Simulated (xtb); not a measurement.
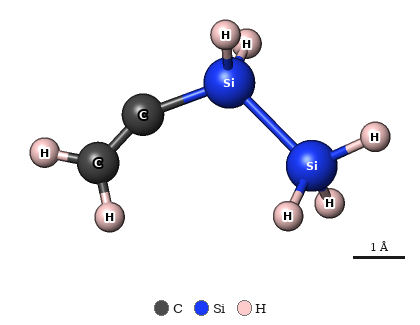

Figure 1. The input geometry (ball-and-stick view, seen at a tilt). Bond lengths as drawn: C–C 1.30 Å, C–H 1.08 to 1.09 Å, C–Si 1.82 Å, H–Si 1.46 to 1.47 Å and Si–Si 2.33 Å.

## Run report: C$_{2}$H$_{7}$Si$_{2}$ (charge +1), energy and gradient calculation

- system: C$_{2}$H$_{7}$Si$_{2}$, charge +1
- method: GFN2-xTB (xtb 6.7.1)

The geometry is that of the parent species in another charge or spin state. The geometry comes from this level: GFN2-xTB.

## Input file (start.xyz)
```
11

C     -1.04652     2.17759    -0.28255
C     -0.00448     1.46937    -0.58328
Si     0.98992    -0.05734    -0.53736
Si     0.06966    -1.81131     0.68954
H     -1.88577     1.81970     0.31293
H     -1.16052     3.20293    -0.61808
H      2.29752     0.32303     0.01866
H      1.19077    -0.45920    -1.93783
H     -1.04479    -2.44534    -0.01967
H     -0.45176    -1.35254     1.97940
H      1.04597    -2.86689     0.97825
```

Run on 1 thread of Intel Xeon (Emerald Rapids), 360 GiB of memory available, shared host.

Command:
```bash
xtb start.xyz --json --grad --chrg 1 -u 0 --gfn 2 -P 1 > start.out 2> xtb.err
```

## What the program printed
```
* xtb version 6.7.1
   ID    Z sym.   atoms
    1    6 C      1, 2
    2   14 Si     3, 4
    3    1 H      5-11

           -------------------------------------------------
          |                Calculation Setup                |
           -------------------------------------------------

          program call               : xtb start.xyz --json --grad --chrg 1 -u 0 --gfn 2 -P 1
          coordinate file            : start.xyz
          omp threads                :                     1

           -------------------------------------------------
          |                 G F N 2 - x T B                 |
           -------------------------------------------------

      * Hamiltonian:
        H0-scaling (s, p, d)           1.850000    2.230000    2.230000
        zeta-weighting                 0.500000
      * Dispersion:
        s8                             2.700000
        a1                             0.520000
        a2                             5.000000
        s9                             5.000000
      * Repulsion:
        kExp                           1.500000    1.000000
        rExp                           1.000000
      * Coulomb:
        alpha                          2.000000
        third order                    shell-resolved
        anisotropic                    true
        a3                             3.000000
        a5                             4.000000
        cn-shift                       1.200000
        cn-exp                         4.000000
        max-rad                        5.000000

          ...................................................
          :                      SETUP                      :
          :.................................................:
          :  # basis functions                  35          :
          :  # atomic orbitals                  33          :
          :  # shells                           17          :
          :  # electrons                        22          :
          :  max. iterations                   250          :
          :  Hamiltonian                  GFN2-xTB          :
          :  restarted?                      false          :
          :  GBSA solvation                  false          :
          :  PC potential                    false          :
          :  electronic temp.          300.0000000     K    :
          :  accuracy                    1.0000000          :
          :  -> integral cutoff          0.2500000E+02      :
          :  -> integral neglect         0.1000000E-07      :
          :  -> SCF convergence          0.1000000E-05 Eh   :
          :  -> wf. convergence          0.1000000E-03 e    :
          :  Broyden damping             0.4000000          :
          :  net charge                          1          :
          :  unpaired electrons                  0          :
          ...................................................

 iter      E             dE          RMSdq      gap      omega  full diag
   1    -10.8420569 -0.108421E+02  0.629E+00    1.42       0.0  T
   2    -10.8732075 -0.311506E-01  0.460E+00    1.08       1.0  T
   3    -10.8035656  0.696420E-01  0.340E+00    1.82       1.0  T
   4    -10.8683705 -0.648050E-01  0.302E+00    1.08       1.0  T
   5    -10.9103164 -0.419459E-01  0.102E+00    1.28       1.0  T
   6    -10.9229848 -0.126684E-01  0.419E-01    1.21       1.0  T
   7    -10.9230795 -0.947145E-04  0.320E-01    1.19       1.0  T
   8    -10.9231081 -0.285980E-04  0.799E-02    1.19       1.0  T
   9    -10.9231164 -0.829882E-05  0.517E-02    1.19       1.0  T
  10    -10.9231182 -0.174064E-05  0.268E-02    1.19       1.1  T
  11    -10.9231209 -0.269910E-05  0.105E-02    1.19       2.9  T
  12    -10.9231212 -0.307199E-06  0.574E-03    1.19       5.3  T
  13    -10.9231214 -0.169925E-06  0.126E-03    1.19      24.0  T
  14    -10.9231214 -0.424522E-08  0.530E-04    1.19      56.9  T
  15    -10.9231214 -0.114228E-08  0.184E-04    1.19     163.6  T

   *** convergence criteria satisfied after 15 iterations ***

         #    Occupation            Energy/Eh            Energy/eV
      -------------------------------------------------------------
         1        2.0000           -0.9597710             -26.1167
       ...           ...                  ...                  ...
         5        2.0000           -0.6860755             -18.6691
         6        2.0000           -0.6336462             -17.2424
         7        2.0000           -0.6266474             -17.0519
         8        2.0000           -0.6044809             -16.4488
         9        2.0000           -0.6027767             -16.4024
        10        2.0000           -0.5944414             -16.1756
        11        2.0000           -0.5638958             -15.3444 (HOMO)
        12                         -0.5200471             -14.1512 (LUMO)
        13                         -0.4363791             -11.8745
        14                         -0.3934031             -10.7050
        15                         -0.3873641             -10.5407
        16                         -0.3640413              -9.9061
       ...                                ...                  ...
        33                          0.6500097              17.6877
      -------------------------------------------------------------
                  HL-Gap            0.0438488 Eh            1.1932 eV
             Fermi-level           -0.5419714 Eh          -14.7478 eV

 SCC (total)                   0 d,  0 h,  0 min,  0.008 sec
 SCC setup                      ...        0 min,  0.000 sec (  0.935%)
 Dispersion                     ...        0 min,  0.000 sec (  0.582%)
 classical contributions        ...        0 min,  0.000 sec (  0.189%)
 integral evaluation            ...        0 min,  0.001 sec ( 13.043%)
 iterations                     ...        0 min,  0.005 sec ( 58.911%)
 molecular gradient             ...        0 min,  0.002 sec ( 25.227%)
 printout                       ...        0 min,  0.000 sec (  0.979%)

         :::::::::::::::::::::::::::::::::::::::::::::::::::::
         ::                     SUMMARY                     ::
         :::::::::::::::::::::::::::::::::::::::::::::::::::::
         :: total energy             -10.755823764254 Eh    ::
         :: gradient norm              0.066320237572 Eh/a0 ::
         :: HOMO-LUMO gap              1.193185675792 eV    ::
         ::.................................................::
         :: SCC energy               -10.923111260901 Eh    ::
         :: -> isotropic ES            0.108859821466 Eh    ::
         :: -> anisotropic ES         -0.013826016717 Eh    ::
         :: -> anisotropic XC          0.012814321717 Eh    ::
         :: -> dispersion             -0.005452220809 Eh    ::
         :: repulsion energy           0.167287496646 Eh    ::
         :: add. restraining           0.000000000000 Eh    ::
         :: total charge               1.000000000000 e     ::
         :::::::::::::::::::::::::::::::::::::::::::::::::::::

           -------------------------------------------------
          |                Property Printout                |
           -------------------------------------------------

    * Orbital Energies and Occupations

         #    Occupation            Energy/Eh            Energy/eV
      -------------------------------------------------------------
         1        2.0000           -0.9597710             -26.1167
         2        2.0000           -0.8524498             -23.1963
         3        2.0000           -0.8106471             -22.0588
         4        2.0000           -0.7194259             -19.5766
         5        2.0000           -0.6860755             -18.6691
         6        2.0000           -0.6336462             -17.2424
         7        2.0000           -0.6266474             -17.0519
         8        2.0000           -0.6044809             -16.4488
         9        2.0000           -0.6027767             -16.4024
        10        2.0000           -0.5944414             -16.1756
        11        2.0000           -0.5638958             -15.3444 (HOMO)
        12                         -0.5200471             -14.1512 (LUMO)
        13                         -0.4363791             -11.8745
        14                         -0.3934031             -10.7050
        15                         -0.3873641             -10.5407
        16                         -0.3640413              -9.9061
        17                         -0.3479562              -9.4684
        18                         -0.3312125              -9.0128
        19                         -0.3162279              -8.6050
        20                         -0.2803328              -7.6282
        21                         -0.2523080              -6.8656
        22                         -0.1940643              -5.2808
       ...                                ...                  ...
        33                          0.6500097              17.6877
      -------------------------------------------------------------
                  HL-Gap            0.0438488 Eh            1.1932 eV
             Fermi-level           -0.5419714 Eh          -14.7478 eV

     #   Z          covCN         q      C6AA      α(0)
     1   6 C        2.832    -0.057    29.398     8.885
     2   6 C        1.864    -0.044    32.318     9.182
     3  14 Si       3.654     0.434    99.134    19.087
     4  14 Si       3.690     0.456    98.324    18.994
     5   1 H        0.925     0.172     1.249     1.748
     6   1 H        0.925     0.181     1.199     1.712
     7   1 H        0.916    -0.025     3.537     2.942
     8   1 H        0.916    -0.026     3.562     2.952
     9   1 H        0.918    -0.032     3.688     3.004
    10   1 H        0.918    -0.039     3.835     3.063
    11   1 H        0.917    -0.020     3.424     2.894

 Mol. C6AA /au·bohr⁶  :       1803.725205
 Mol. C8AA /au·bohr⁸  :      71411.484241
 Mol. α(0) /au        :         74.462920

Wiberg/Mayer (AO) data.
largest (>0.10) Wiberg bond orders for each atom

 ---------------------------------------------------------------------------
     #   Z sym  total        # sym  WBO       # sym  WBO       # sym  WBO
 ---------------------------------------------------------------------------
     1   6 C    3.983 --     2 C    2.176     6 H    0.864     5 H    0.851
     2   6 C    3.779 --     1 C    2.176     3 Si   1.145     4 Si   0.207
     3  14 Si   3.606 --     2 C    1.145     8 H    0.879     7 H    0.878
                             4 Si   0.543
     4  14 Si   3.490 --    10 H    0.890     9 H    0.887    11 H    0.884
                             3 Si   0.543     2 C    0.207
     5   1 H    0.968 --     1 C    0.851
     6   1 H    0.945 --     1 C    0.864
     7   1 H    0.999 --     3 Si   0.878
     8   1 H    0.999 --     3 Si   0.879
     9   1 H    0.997 --     4 Si   0.887
    10   1 H    0.998 --     4 Si   0.890
    11   1 H    0.995 --     4 Si   0.884
 ---------------------------------------------------------------------------

Topologies differ in total number of bonds
Writing topology from bond orders to xtbtopo.mol

molecular dipole:
                 x           y           z       tot (Debye)
 q only:       -0.139       0.092       0.037
   full:       -0.151      -0.002       0.084       0.440
molecular quadrupole (traceless):
                xx          xy          yy          xz          yz          zz
 q only:       -2.308      -6.805       9.167      -0.661      -3.266      -6.859
  q+dip:       -1.532      -9.762       9.999      -0.559      -2.421      -8.467
   full:       -2.216      -8.447      10.127      -0.577      -3.115      -7.911

           -------------------------------------------------
          | TOTAL ENERGY              -10.755823764254 Eh   |
          | GRADIENT NORM               0.066320237572 Eh/α |
          | HOMO-LUMO GAP               1.193185675792 eV   |
           -------------------------------------------------

------------------------------------------------------------------------
------------------------------------------------------------------------
 total:
 *  cpu-time:     0 d,  0 h,  0 min,  0.018 sec
 * ratio c/w:     1.000 speedup
 SCF:
 *  cpu-time:     0 d,  0 h,  0 min,  0.008 sec
 * ratio c/w:     1.000 speedup
```

## Standard error
```
normal termination of xtb
```

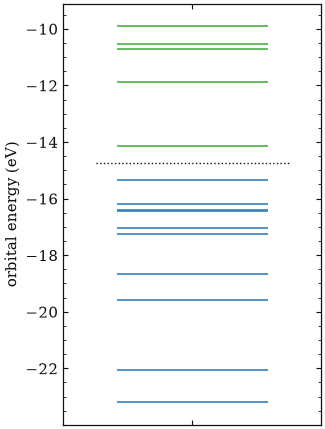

Figure 2. Orbital energies near the frontier; the dotted line parts filled from empty levels, and levels within 0.02 eV of each other stand side by side. Highest filled −15.34 eV, lowest empty −14.15 eV, 1.19 eV apart.

## Key numbers

```json
{"quantity": "outcome", "value": "converged"}
{"quantity": "electrons treated", "value": "22"}
{"quantity": "total energy", "value": "−10.755824 hartree"}
{"quantity": "dispersion energy", "value": "−0.005452 hartree"}
{"quantity": "basis functions", "value": "35"}
{"quantity": "largest force", "value": "1.919 eV/Å"}
{"quantity": "HOMO", "value": "−15.34 eV"}
{"quantity": "LUMO", "value": "−14.15 eV"}
{"quantity": "peak memory", "value": "0.068 GiB"}
```
